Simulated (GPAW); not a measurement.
# Where the electrons go in NbRu₃

NbRu₃ (space group Pm3̄m, No. 221), with a = 3.890 Å. The map shows the electron density less that of free, spherical, neutral atoms set at the same places, in a plane through a Ru atom and its nearest neighbour. It comes from a PBE density from GPAW (a 450 eV cutoff and 6 × 6 × 6 k-points). The geometry is the one relaxed with PBE. Red marks more electrons than in the free atoms, blue fewer; grey discs hide the 0.65 Å about each nucleus in or near the plane. Values under −0.14 e/Å³, found near nuclei, share the last colour.

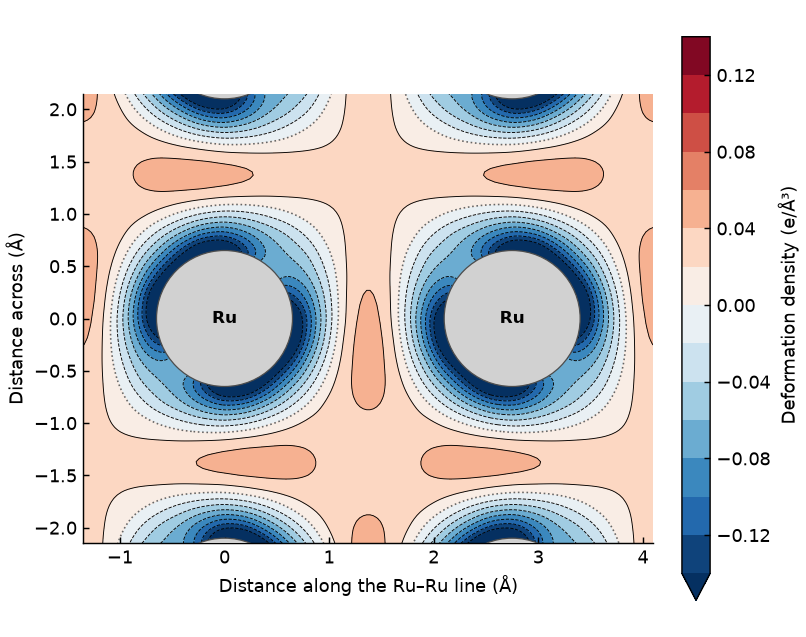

The two atoms are 2.75 Å apart, and the deformation density between them is highest about halfway, at 0.054 e/Å³. There is no strong ridge between the nuclei, as is usual for metals, whose bonding electrons are spread over the whole crystal. Summed over the region nearest to each atom, the charges are Ru −0.08 e and Nb +0.25 e (positive: electrons lost). In the whole cell, more than half an ångström from the nuclei, the deformation density runs from −0.269 to 0.071 e/Å³. Whether NbRu₃ takes this structure at room conditions isn't tested here.

Values given without a source come from calculations.

The run (GPAW, SCF and density, PBE, NbRu3, 4 atoms, k-mesh 6×6×6, cutoff 450 eV) took 17 s on 4 MPI ranks of Arm Neoverse N1, shared host.
